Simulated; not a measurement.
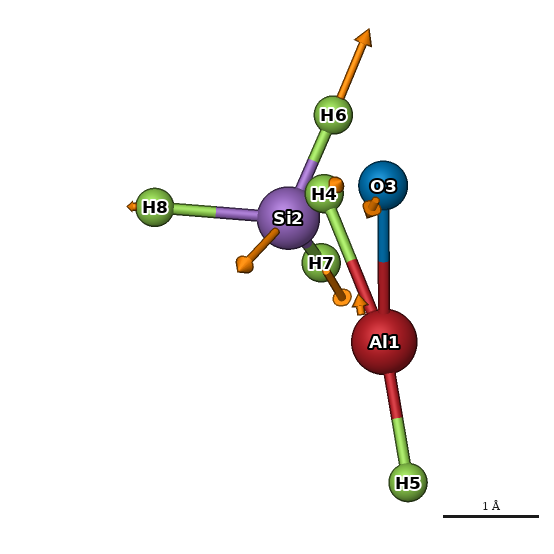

Arrows show the forces on the atoms, 0.08 Å of arrow for 1 eV/Å; forces under a tenth of the largest aren't drawn. Level of theory: PBE-D4/def2-TZVPP.

### On which atom is the force largest, and how large is it?

On Si2: 11.86 eV/Å.

List the force components in the frame of the picture (x right, y up, z towards the viewer), in eV/Å.

```
atom     Fx     Fy     Fz
 Al1  −0.42   2.92  −0.20
 Si2  −5.16  −5.47   9.18
  O3  −1.25  −2.54  −2.85
  H4   1.37   1.00   2.50
  H5   0.23  −0.79   0.26
  H6   3.91   9.42  −0.29
  H7   2.77  −4.60  −8.62
  H8  −1.44   0.04   0.02
```

The PBE-D4/def2-TZVPP run behind this (8 atoms in its input) needed 0.85 s (wall time) on 4 threads (processor not recorded). The program was a development build.
